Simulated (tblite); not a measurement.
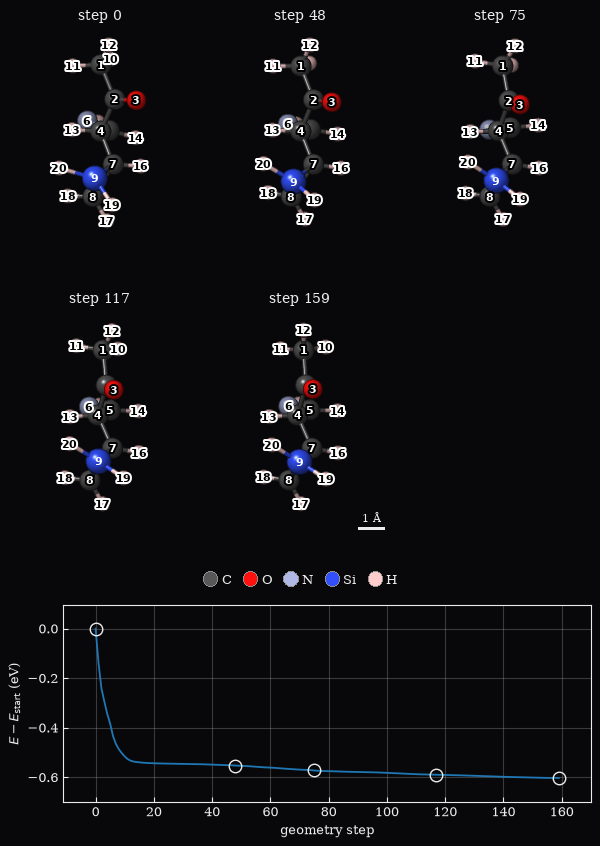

Frames of a relaxation of C6H11NOSi, marked on the history of the run. The picture is a ball-and-stick view, seen from a free direction.

Theory: tblite 0.8.0, GFN2-xTB geometry optimisation, gas phase. 

Q: Describe the path.

A: Over 159 geometry steps the energy falls by 0.603 eV. The atom that moves furthest after the best rigid fit is the O atom (1.04 Å). By element the largest moves are O 1.04 Å, H 0.71 Å, C 0.40 Å, Si 0.19 Å, N 0.12 Å. Near-neighbour distances that change, for instance: C–Si 1.841 → 1.889 Å, C–C 1.491 → 1.532 Å, H–Si 1.487 → 1.448 Å, C–N 1.287 → 1.256 Å. Bond angles that change, for instance: C–Si–H 105.3° → 117.5°, C–Si–H 105.7° → 116.2°, Si–C–H 112.5° → 121.8°. Among other motions, torsion angles change about C–C by about 25°, C–C by about 25°. From step 0 to 48: H atoms move most (0.29 Å), energy −0.552 eV. From step 48 to 75: the O atom moves most (0.52 Å), energy −0.020 eV. From step 75 to 117: H atoms move most (0.29 Å), energy −0.017 eV. From step 117 to 159: an H atom moves most (0.44 Å), energy −0.013 eV.

| step | E − E(0), eV |
| --- | --- |
| 0 | 0.0000 |
| 1 | -0.1380 |
| 2 | -0.2410 |
| 3 | -0.2940 |
| 4 | -0.3442 |
| 5 | -0.3836 |
| 6 | -0.4343 |
| 7 | -0.4660 |
| 8 | -0.4870 |
| 9 | -0.5026 |
| 10 | -0.5159 |
| 18 | -0.5424 |
| 26 | -0.5450 |
| 34 | -0.5465 |
| 41 | -0.5491 |
| 49 | -0.5530 |
| 57 | -0.5591 |
| 65 | -0.5652 |
| 73 | -0.5704 |
| 81 | -0.5754 |
| 88 | -0.5779 |
| 96 | -0.5801 |
| 104 | -0.5840 |
| 112 | -0.5881 |
| 120 | -0.5903 |
| 128 | -0.5930 |
| 135 | -0.5957 |
| 143 | -0.5989 |
| 151 | -0.6018 |
| 159 | -0.6026 |

The GFN2-xTB geometry optimisation behind this (20 atoms in its input) needed 2.1 s of wall time on one thread of Arm Neoverse N1, with a peak memory of 0.18 GiB. The host was shared with other jobs.
